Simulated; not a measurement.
# Bands of Bi₂Se₃ quintuple layer monolayer along high-symmetry lines

Bi₂Se₃ quintuple layer monolayer, a = 4.125 Å in the plane. The bands below were computed with PBE (a plane-wave cutoff of 420 eV and 12 × 12 × 1 k-points). Zero is the top of the valence band.

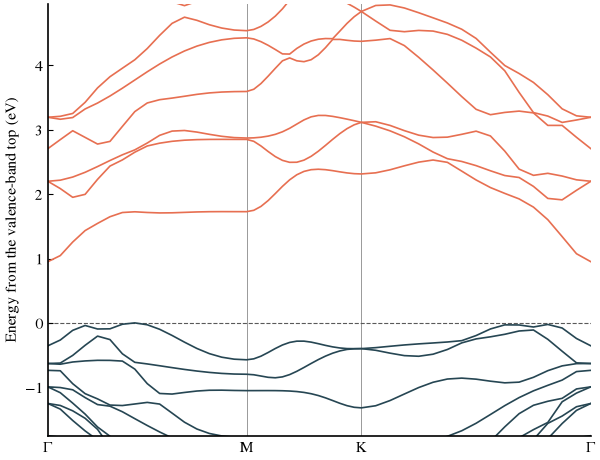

**Where on the path does the valence band peak?** Between Γ and M (about 44 % of the way from Γ).

**Where is the bottom of the conduction band?** At Γ.

**Is the gap on this path direct, and how large is it?** Indirect, 0.95 eV; the smallest vertical gap is 1.31 eV.

PBE as a rule gives too small a gap, so the measured one is probably larger. Spin–orbit coupling is left out.

Measured cost: 29 s on 4 threads of Arm Neoverse V1, shared host (SCF, bands and DOS, PBE-D3(BJ), Bi2Se3, 5 atoms, k-mesh 12×12×1, cutoff 420 eV).
